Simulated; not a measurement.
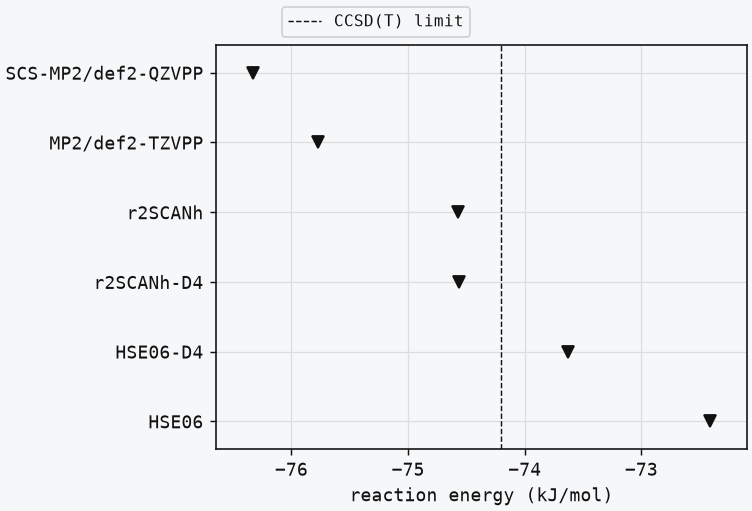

Electronic reaction energy of CH₃BrClFSi (C[Si](F)(Cl)Br) + HBr (Br) → SiBr₂ClF (F[Si](Cl)(Br)Br) + CH₄ (C) (SMILES in brackets) at several levels (functionals in def2-TZVPP unless a basis is named), isolated molecules at PBE0-D4 triple-zeta geometries, minima by their frequencies, no zero-point or thermal terms. The line is frozen-core CCSD(T) at the basis limit (MP2 extrapolated from triple and quadruple zeta, plus CCSD(T) less MP2 in a smaller set). No dispersion term is added to r2SCANh and HSE06. The distance of SCS-MP2/def2-QZVPP and MP2/def2-TZVPP to the limit includes basis error. The limit lies 5.7 kJ/mol from CCSD(T)/def2-TZVPP, so the line itself is uncertain by a part of that.

> What do zero-point energy and temperature add?

Zero-point change 7.9 kJ/mol; at 298.15 K and 1 bar the CCSD(T) limit plus thermal terms gives an enthalpy of reaction of −66.2 and a free energy of −64.1 kJ/mol (harmonic PBE0-D4 modes, ideal gas).

> Give the values.

```
             level  kJ/mol  less CCSD(T) limit
SCS-MP2/def2-QZVPP   −76.3                −2.1
    MP2/def2-TZVPP   −75.8                −1.6
           r2SCANh   −74.6                −0.4
        r2SCANh-D4   −74.6                −0.4
          HSE06-D4   −73.6                 0.6
             HSE06   −72.4                 1.8
     CCSD(T) limit   −74.2                 0.0
```

Known limits of this run: no scalar relativity up to krypton; outer-core shells are correlated without core-valence functions, which makes the correlated values less sure.
